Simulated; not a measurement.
# SiH₂BrNCl radical: an energy map over angle H5–N1–Si2 and dihedral H5–N1–Si2–Cl3

Aim: map the energy of BrClH2NSi, SMILES N[Si](Cl)Br, spin multiplicity 2 over two coordinates, and find its wells, ridges and stiffness.

Method: UKS PBE-D4/def2-SVP; program: unnamed code.

### 1 Starting geometry

SMILES `N[Si](Cl)Br`, 6 atoms, charge 0, spin multiplicity 2.

Atoms are counted from 1 here; the program's logs count them from 0.

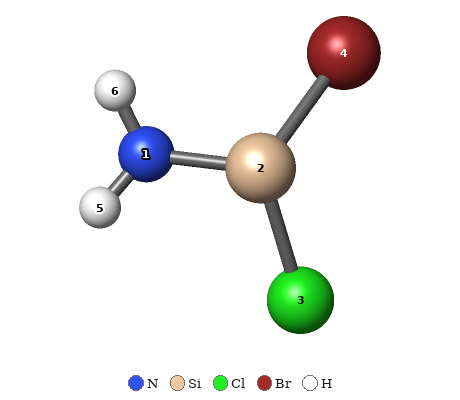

The starting geometry (nitrogen blue, silicon light orange, chlorine green, bromine red, hydrogen white); atoms are numbered from 1 in the order of the file.

Geometry (Å):

```xyz
6
BrClH2NSi
N    -0.35072    0.67744    0.52301
Si    0.64516   -0.25938   -0.55098
Cl    1.37620   -1.84759    0.60961
Br   -0.70375   -0.97026   -2.22750
H    -0.00189    0.90072    1.46094
H    -0.92280    1.43507    0.13862
```

This geometry comes from a loose relaxation at PBE in a small basis, which is not shown.

### 2 The minimum at this level

Input file input.yaml:

```yaml
crystal:
  periodic: [false, false, false]
  atoms:
    - { symbol: "N", position_ang: [-0.350716, 0.67744, 0.523007] }
    - { symbol: Si, position_ang: [0.64516, -0.259376, -0.550977] }
    - { symbol: Cl, position_ang: [1.376196, -1.847593, 0.609607] }
    - { symbol: Br, position_ang: [-0.703751, -0.970259, -2.227502] }
    - { symbol: H, position_ang: [-0.001889, 0.900719, 1.46094] }
    - { symbol: H, position_ang: [-0.9228, 1.435068, 0.138624] }
magnetization:
  spin_polarized: true
  initial_magnetization: 1
basis:
  gaussian: { orbitals: def2-SVP }
hamiltonian:
  xc: pbe
  dispersion: d4
output:
  forces: true
relax:
  f_tol: 0.003
  max_steps: 120
```

On the command line:

```console
> dft run input.yaml --threads 1 --pin off --max-ram 2560MiB --backend cpu --events-out ev --progress --plain --runs-dir out
```

Output (excerpt; [...] marks lines left out):

```text
Warning: RAYON_NUM_THREADS=1 ignored (pool sized by the plan → 1); use --threads N
[...]
Functional definition: PBE
[...]
1024 factors; their error is unknown
[...]
mean field -91933.88346163 eV, -3378.5079021906 hartree, gradient 5.1e-5 eV, S^2 0.751792; 0 other end points of the search recorded, 0 dependent functions left out
[...]
reference -91933.88349324 eV, -3378.5079033524 hartree; 38, 37 occupied and 54, 55 virtual orbitals, 1024 factors
relax step   1: F+E_penalty+E_count = -91934.07289131 eV  Δ(F+E_penalty+E_count) = +0.000e0 eV  max|allowed force component| = 2.257e-2 eV/Å  Δτ_max = 0.0000 Å  (30 SCF iters, accepted)
[...]
relax step   7: F+E_penalty+E_count = -91934.07301147 eV  Δ(F+E_penalty+E_count) = -1.091e-5 eV  max|allowed force component| = 5.607e-3 eV/Å  Δτ_max = 0.0053 Å  (24 SCF iters, accepted)
[...]
relax step   8: F+E_penalty+E_count = -91934.07301292 eV  Δ(F+E_penalty+E_count) = -1.447e-6 eV  max|allowed force component| = 1.024e-3 eV/Å  Δτ_max = 0.0007 Å  (23 SCF iters, accepted)
1024 factors; their error is unknown
[...]
mean field -91933.88354441 eV, -3378.5079052325 hartree, gradient 1.2e-5 eV, S^2 0.751792; 1 other end points of the search recorded, 0 dependent functions left out
[...]
reference -91933.88357601 eV, -3378.5079063940 hartree; 38, 37 occupied and 54, 55 virtual orbitals, 1024 factors
Total energy: -91934.07304453 eV, -3378.5148692335 hartree
Atom 0 at    -0.348325     0.681055     0.518192 Å, force     0.000132    -0.000329     0.000449 eV/Å
Atom 1 at     0.644622    -0.257983    -0.555205 Å, force    -0.000516     0.000096    -0.001024 eV/Å
Atom 2 at     1.378183    -1.840098     0.611284 Å, force    -0.000139    -0.000158    -0.000062 eV/Å
Atom 3 at    -0.707253    -0.977304    -2.226011 Å, force     0.000666    -0.000012     0.000718 eV/Å
Atom 4 at    -0.010886     0.883244     1.464234 Å, force    -0.000072     0.000073     0.000010 eV/Å
Atom 5 at    -0.914141     1.447085     0.141204 Å, force    -0.000070     0.000331    -0.000091 eV/Å
Dipole moment:    -0.071740     0.547571     0.279361 e Å
```

Run time: 33 s. Hardware: 1 thread of Arm Neoverse V2, shared host; peak memory 0.17 GiB.

The steps of the relaxation:

| step | energy from step 1 (eV) | largest force component (eV/Å) |
| --- | --- | --- |
| 1 | 0.0000 | 0.0226 |
| 2 | 0.0000 | 0.0151 |
| 3 | -0.0001 | 0.0113 |
| 4 | -0.0001 | 0.0074 |
| 5 | -0.0001 | 0.0180 |
| 6 | -0.0001 | 0.0103 |
| 7 | -0.0001 | 0.0056 |
| 8 | -0.0001 | 0.0010 |

Bond lengths before and after, largest changes first:

| bond | before (Å) | after (Å) | change (Å) |
| --- | --- | --- | --- |
| N1–Si2 | 1.739 | 1.738 | -0.001 |
| N1–H5 | 1.025 | 1.025 | -0.001 |
| Si2–Cl3 | 2.099 | 2.098 | -0.000 |
| Si2–Br4 | 2.266 | 2.266 | +0.000 |
| N1–H6 | 1.024 | 1.024 | +0.000 |

### 3 The grid

- angle H5–N1–Si2: 9 values from 74.3 to 164.3 °
- dihedral H5–N1–Si2–Cl3: 9 values from −180 to 140 °, periodic

Nothing else is relaxed (all other coordinates rigid). Energies count from the relaxed molecule at the same level. Points are written as (first, second).

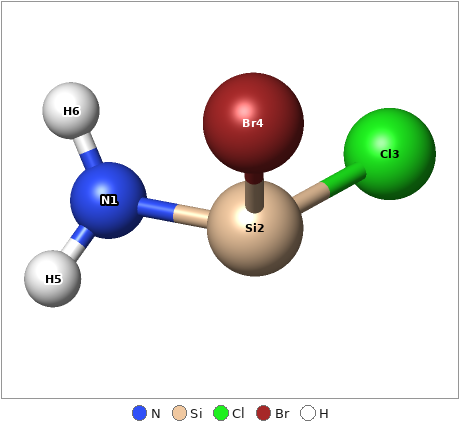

The geometry at (108.0°, 140°).

Of the runs on the grid, 3 are shown in the steps below; the others differ only in the two coordinates.

### 4 Grid point (108.0°, 140°)

Input file input.yaml:

```yaml
crystal:
  periodic: [false, false, false]
  atoms:
    - { symbol: "N", position_ang: [-0.348325, 0.681055, 0.518192] }
    - { symbol: Si, position_ang: [0.644622, -0.257983, -0.555205] }
    - { symbol: Cl, position_ang: [-0.682861, -1.528444, -1.56793] }
    - { symbol: Br, position_ang: [1.660652, 1.211186, -1.950128] }
    - { symbol: H, position_ang: [0.150579, 0.777546, 1.407869] }
    - { symbol: H, position_ang: [-0.914141, 1.447085, 0.141204] }
magnetization:
  spin_polarized: true
  initial_magnetization: 1
basis:
  gaussian: { orbitals: def2-SVP }
hamiltonian:
  xc: pbe
  dispersion: d4
output:
  forces: true
```

On the command line:

```console
> dft run input.yaml --threads 1 --pin off --max-ram 2560MiB --backend cpu --events-out ev --progress --plain --runs-dir out
```

Output (excerpt; [...] marks lines left out):

```text
Warning: RAYON_NUM_THREADS=1 ignored (pool sized by the plan → 1); use --threads N
[...]
[... 1 set-up line as earlier in the session ...]
[...]
1024 factors; their error is unknown
[...]
mean field -91933.58843426 eV, -3378.4970601348 hartree, gradient 2.3e-5 eV, S^2 0.751691; 0 other end points of the search recorded, 0 dependent functions left out
[...]
reference -91933.58846580 eV, -3378.4970612936 hartree; 38, 37 occupied and 54, 55 virtual orbitals, 1024 factors
Total energy: -91933.77864086 eV, -3378.5040500984 hartree
Atom 0 at    -0.348325     0.681055     0.518192 Å, force     0.585002    -0.991932    -0.007756 eV/Å
Atom 1 at     0.644622    -0.257983    -0.555205 Å, force    -0.652109     0.297573    -0.123992 eV/Å
Atom 2 at    -0.682861    -1.528444    -1.567930 Å, force     0.290352     0.009578    -0.180227 eV/Å
Atom 3 at     1.660652     1.211186    -1.950128 Å, force     0.123420    -0.206646    -0.249540 eV/Å
Atom 4 at     0.150579     0.777546     1.407869 Å, force    -0.527311     0.705362     0.126086 eV/Å
Atom 5 at    -0.914141     1.447085     0.141204 Å, force     0.180646     0.186065     0.435430 eV/Å
Dipole moment:    -0.013277     0.238115     0.394470 e Å
```

Run time: 3.7 s. Hardware: 1 thread of Arm Neoverse V2, shared host; peak memory 0.14 GiB.

Energy on the map's scale: 0.29 eV.

### 5 The run at (141.8°, 20°)

Input file input.yaml:

```yaml
crystal:
  periodic: [false, false, false]
  atoms:
    - { symbol: "N", position_ang: [-0.348325, 0.681055, 0.518192] }
    - { symbol: Si, position_ang: [0.644622, -0.257983, -0.555205] }
    - { symbol: Cl, position_ang: [1.988475, -1.282661, 0.688174] }
    - { symbol: Br, position_ang: [-0.746446, -1.664777, -1.660846] }
    - { symbol: H, position_ang: [-0.366349, 1.067633, 1.466861] }
    - { symbol: H, position_ang: [-0.914141, 1.447085, 0.141204] }
magnetization:
  spin_polarized: true
  initial_magnetization: 1
basis:
  gaussian: { orbitals: def2-SVP }
hamiltonian:
  xc: pbe
  dispersion: d4
output:
  forces: true
```

On the command line:

```console
> dft run input.yaml --threads 1 --pin off --max-ram 2560MiB --backend cpu --events-out ev --progress --plain --runs-dir out
```

Output (excerpt; [...] marks lines left out):

```text
Warning: RAYON_NUM_THREADS=1 ignored (pool sized by the plan → 1); use --threads N
[...]
[... 1 set-up line as earlier in the session ...]
[...]
1024 factors; their error is unknown
[...]
mean field -91933.54428521 eV, -3378.4954376871 hartree, gradient 4.7e-5 eV, S^2 0.751858; 0 other end points of the search recorded, 0 dependent functions left out
[...]
reference -91933.54431752 eV, -3378.4954388744 hartree; 38, 37 occupied and 54, 55 virtual orbitals, 1024 factors
Total energy: -91933.73270631 eV, -3378.5023620348 hartree
Atom 0 at    -0.348325     0.681055     0.518192 Å, force    -0.785355     1.171716     0.165236 eV/Å
Atom 1 at     0.644622    -0.257983    -0.555205 Å, force    -0.034421     0.222145     0.649691 eV/Å
Atom 2 at     1.988475    -1.282661     0.688174 Å, force    -0.087666    -0.032075    -0.105071 eV/Å
Atom 3 at    -0.746446    -1.664777    -1.660846 Å, force     0.037889    -0.088715    -0.087962 eV/Å
Atom 4 at    -0.366349     1.067633     1.466861 Å, force     1.139027    -1.007278     0.611833 eV/Å
Atom 5 at    -0.914141     1.447085     0.141204 Å, force    -0.269474    -0.265794    -1.233726 eV/Å
Dipole moment:    -0.183519     0.567079     0.202569 e Å
```

Wall time 3.6 s (1 thread of Arm Neoverse V2, shared host); peak memory 0.14 GiB.

Energy on the map's scale: 0.34 eV.

### 6 The run at (119.3°, 60°)

Input file input.yaml:

```yaml
crystal:
  periodic: [false, false, false]
  atoms:
    - { symbol: "N", position_ang: [-0.348325, 0.681055, 0.518192] }
    - { symbol: Si, position_ang: [0.644622, -0.257983, -0.555205] }
    - { symbol: Cl, position_ang: [0.909362, -2.103137, 0.407715] }
    - { symbol: Br, position_ang: [-0.508854, -0.459222, -2.495715] }
    - { symbol: H, position_ang: [-0.011471, 0.883598, 1.464367] }
    - { symbol: H, position_ang: [-0.914141, 1.447085, 0.141204] }
magnetization:
  spin_polarized: true
  initial_magnetization: 1
basis:
  gaussian: { orbitals: def2-SVP }
hamiltonian:
  xc: pbe
  dispersion: d4
output:
  forces: true
```

On the command line:

```console
> dft run input.yaml --threads 1 --pin off --max-ram 2560MiB --backend cpu --events-out ev --progress --plain --runs-dir out
```

Output (excerpt; [...] marks lines left out):

```text
Warning: RAYON_NUM_THREADS=1 ignored (pool sized by the plan → 1); use --threads N
[...]
[... 1 set-up line as earlier in the session ...]
[...]
1024 factors; their error is unknown
[...]
mean field -91933.87018557 eV, -3378.5074143044 hartree, gradient 5.9e-5 eV, S^2 0.751789; 0 other end points of the search recorded, 0 dependent functions left out
[...]
reference -91933.87021709 eV, -3378.5074154627 hartree; 38, 37 occupied and 54, 55 virtual orbitals, 1024 factors
Total energy: -91934.05968590 eV, -3378.5143783131 hartree
Atom 0 at    -0.348325     0.681055     0.518192 Å, force    -0.059131     0.063770    -0.083961 eV/Å
Atom 1 at     0.644622    -0.257983    -0.555205 Å, force    -0.006147    -0.015165     0.019060 eV/Å
Atom 2 at     0.909362    -2.103137     0.407715 Å, force     0.062685    -0.063080    -0.021623 eV/Å
Atom 3 at    -0.508854    -0.459222    -2.495715 Å, force    -0.010650     0.009103     0.079897 eV/Å
Atom 4 at    -0.011471     0.883598     1.464367 Å, force    -0.031521    -0.033027     0.010984 eV/Å
Atom 5 at    -0.914141     1.447085     0.141204 Å, force     0.044764     0.038399    -0.004358 eV/Å
Dipole moment:    -0.045727     0.523153     0.317376 e Å
```

Run time: 3.7 s. Hardware: 1 thread of Arm Neoverse V2, shared host; peak memory 0.14 GiB.

On the map this point reads 0.013 eV.

### 7 Energy over the grid

81 points were computed. Energies in eV, from the relaxed molecule at the same level:

```tsv
dihedral H5–N1–Si2–Cl3 (°) ↓, angle H5–N1–Si2 (°) →	74.3	85.5	96.8	108.0	119.3	130.5	141.8	153.0	164.3
140	1.58	0.97	0.54	0.29	0.21	0.28	0.51	0.88	1.39
100	1.52	0.90	0.47	0.22	0.13	0.20	0.42	0.79	1.30
60	1.40	0.77	0.34	0.10	0.01	0.09	0.32	0.69	1.21
20	1.35	0.74	0.33	0.10	0.03	0.11	0.34	0.72	1.25
−20	1.49	0.88	0.47	0.24	0.16	0.24	0.48	0.86	1.38
−60	1.56	0.95	0.54	0.30	0.22	0.29	0.51	0.86	1.36
−100	1.44	0.85	0.44	0.21	0.12	0.19	0.40	0.76	1.26
−140	1.43	0.80	0.39	0.15	0.07	0.14	0.37	0.74	1.26
−180	1.50	0.87	0.44	0.20	0.13	0.21	0.44	0.83	1.35
```

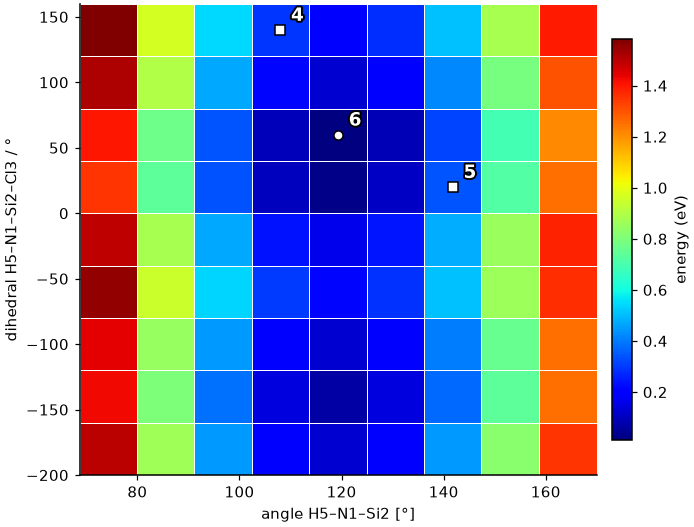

The map; numbers mark the steps of this session that print a point's run. In the figure: one coloured cell a grid point.

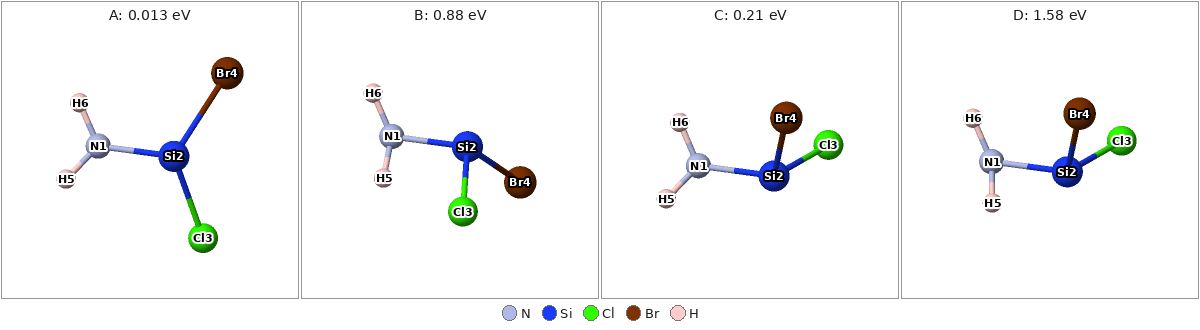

Structures on the grid, at one scale: A at (119.3°, 60°); B at (85.5°, −20°); C at (119.3°, 140°); D at (74.3°, 140°).

The dipole moment (D) at each point:

```csv
"dihedral H5–N1–Si2–Cl3 (°) ↓, angle H5–N1–Si2 (°) →",74.3,85.5,96.8,108.0,119.3,130.5,141.8,153.0,164.3
140,1.61,1.88,2.08,2.21,2.30,2.36,2.40,2.43,2.44
100,2.05,2.30,2.49,2.61,2.70,2.76,2.81,2.83,2.84
60,2.38,2.59,2.74,2.86,2.95,3.01,3.06,3.09,3.10
20,2.41,2.58,2.73,2.84,2.92,2.98,3.02,3.06,3.10
−20,2.23,2.33,2.42,2.50,2.56,2.62,2.68,2.76,2.88
−60,1.83,1.90,1.98,2.06,2.15,2.26,2.40,2.57,2.79
−100,1.41,1.61,1.80,1.97,2.13,2.29,2.46,2.64,2.84
−140,1.32,1.58,1.82,2.02,2.20,2.35,2.50,2.63,2.76
−180,1.39,1.66,1.88,2.04,2.17,2.27,2.36,2.43,2.48
```

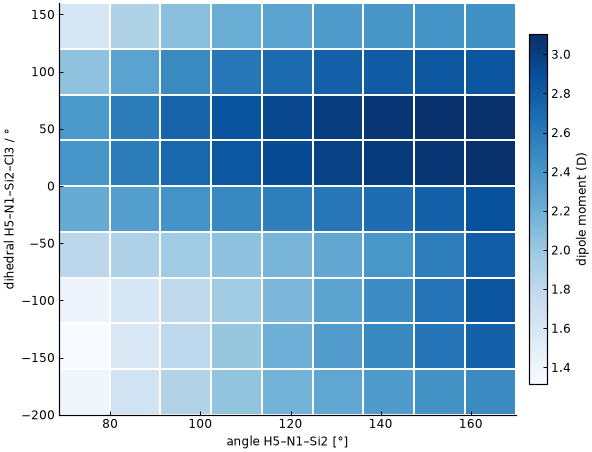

The dipole moment over the grid. Drawn: one coloured cell a grid point.

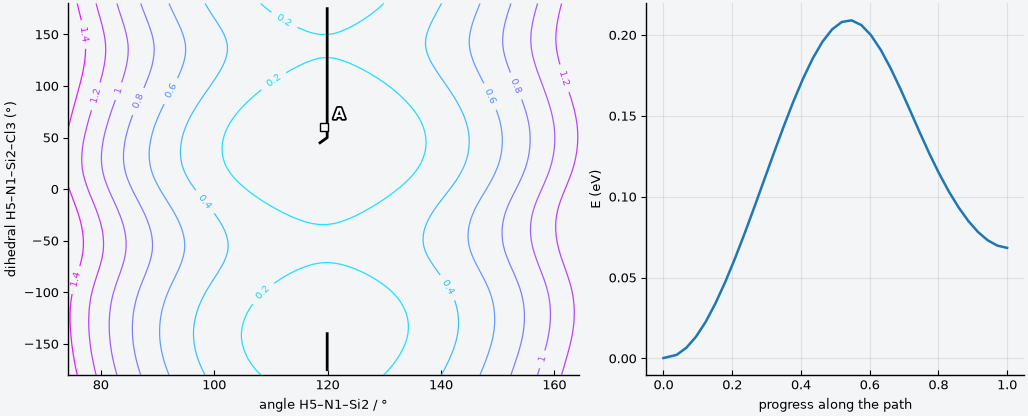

The easiest path on the interpolated surface, from its minimum near A. Drawn: contour lines labelled in eV, a line along the lowest path, the energy along the path at the right.

### 8 Results

| quantity | value |
| --- | --- |
| lowest point | (119.3°, 60°), 0.013 eV |
| highest computed point | (74.3°, 140°), 1.57 eV above the lowest |
| dipole moment (D) | 1.32 at (74.3°, −140°) to 3.10 at (164.3°, 20°); 2.95 at the lowest point |
| time for the whole task | 11 min on 1 thread, shared host |

What this shows: The lowest computed point is at (119.3°, 60°), 0.013 eV from the relaxed molecule at the same level. There is a further well near (119.3°, −140°) (0.05 eV above the lowest at that grid point). The highest computed point, (74.3°, 140°), lies 1.57 eV above the lowest. On the interpolated surface the easiest way out of the lowest well to the well at (119.3°, −140°) passes a barrier of about 0.21 eV. Round the minimum the two coordinates are nearly uncoupled.
